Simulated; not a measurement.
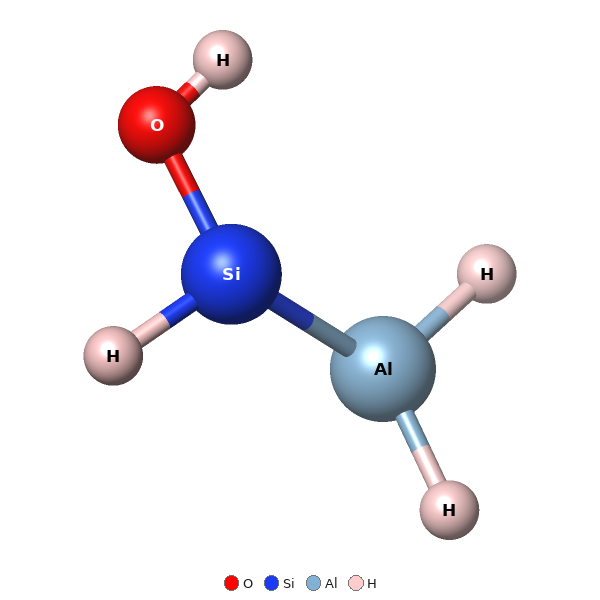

State: charge −1, singlet. The geometry was computed by an optimisation with PBE0-D4/def2-TZVPD. No frequency run is at hand to confirm it as a minimum. Properties computed with RKS PBE0-D4/def2-TZVPD.

Q: What is the dispersion correction?

A: −12.6 kJ/mol.

The PBE0-D4/def2-TZVPD relaxation behind this (7 atoms in its input) took 35 s (wall time) on 2 threads of Intel Xeon Platinum 8488C. The host was shared, and the program was a development build.
